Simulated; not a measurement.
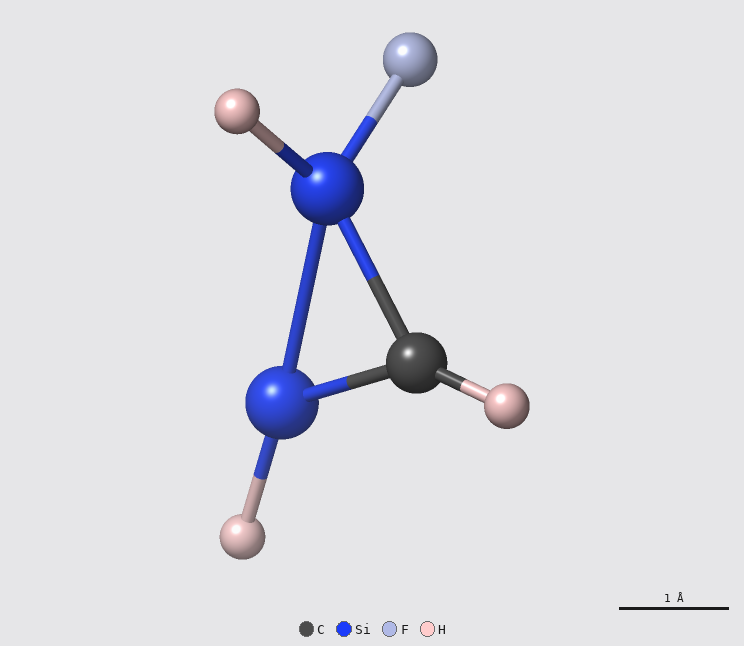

Every bond is drawn as one stick, whatever its order.

Question: What is the molecular formula?

Answer: CH3FSi2, 7 atoms: 1 carbon, 3 hydrogen, 1 fluorine and 2 silicon.

Question: How many atoms are distinct by symmetry?

Answer: 7: 1 C, 1 Si, 1 Si, 1 F, 1 H, 1 H, 1 H.

Question: How many bonds of each kind are drawn?

Answer: 2 C–Si, 2 Si–H, 1 Si–Si, 1 C–H, 1 F–Si. Sticks follow a distance rule.

Question: Give the symmetry (Schoenflies symbol).

Answer: C1.

The parts below concern this one geometry. Atoms keep their numbers from picture to picture. The computed structure is the end point of a PBE0-D4/def2-TZVP optimisation. No frequency run is at hand to confirm it as a minimum.

**Dipole moment**

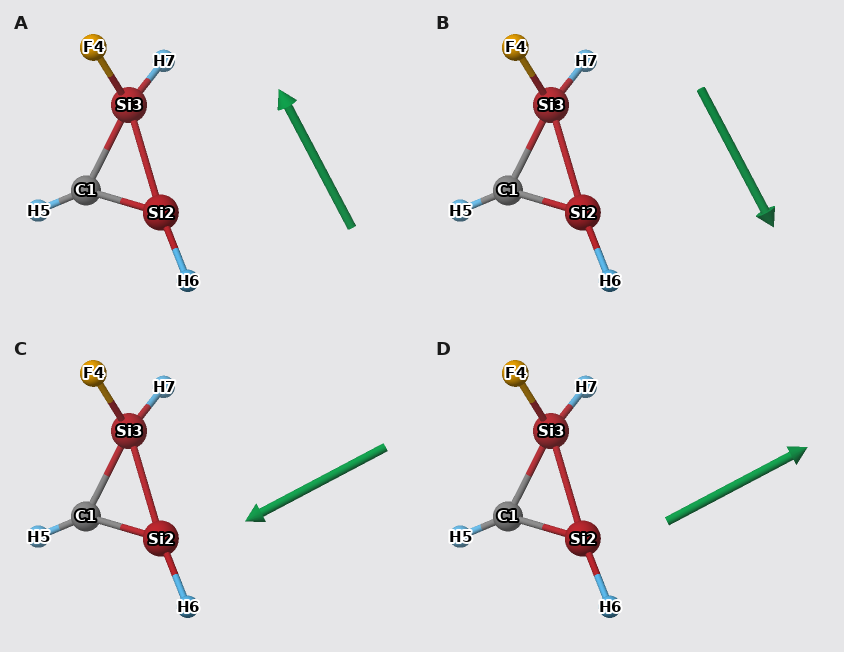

The same molecule four times, each with an arrow. No frequency run is at hand to confirm it as a minimum. Level of theory: RKS PBE0-D4/def2-TZVP.

Question: Which arrow points along the dipole moment, from the negative to the positive end?

Answer: B. The dipole moment is 1.92 D; it points from the side of F4 to the side of H6 (the outermost atoms at the two ends).

**Electronic properties**

No frequency run is at hand to confirm it as a minimum. Properties computed with RKS PBE0-D4/def2-TZVPP.

Question: Estimate the HOMO energy (Kohn–Sham orbital).

Answer: −7.34 eV.

Question: What is the dispersion correction?

Answer: −13.6 kJ/mol.

Question: Estimate the HOMO–LUMO gap.

Answer: 5.69 eV.

**Charges**

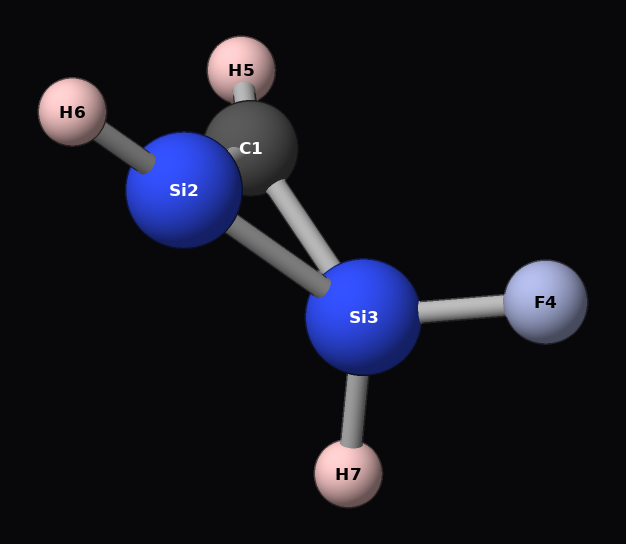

The questions are on Mulliken charges. No frequency run is at hand to confirm it as a minimum. Level of theory: RKS PBE0-D4/def2-TZVP.

Give the Mulliken charges atom by atom.

```csv
atom,value (e)
C1,−0.36
Si2,0.06
Si3,0.46
F4,−0.31
H5,0.15
H6,0.02
H7,−0.02
```

Mulliken values depend strongly on the basis set and can even reverse the polarity of a bond.

Wall time of the runs with 7 atoms in the input: PBE0-D4/def2-TZVPP, 2.1 s; PBE0-D4/def2-TZVP, 14 s. They ran on 2 threads of Intel Xeon Platinum 8488C. Launch command: `dft run in.yaml --threads 2 --pin off --events-out ev --progress --plain --max-ram 4352MiB`. The times give a sense of scale, and aren't a controlled comparison. The hosts were shared, and the program was a development build.
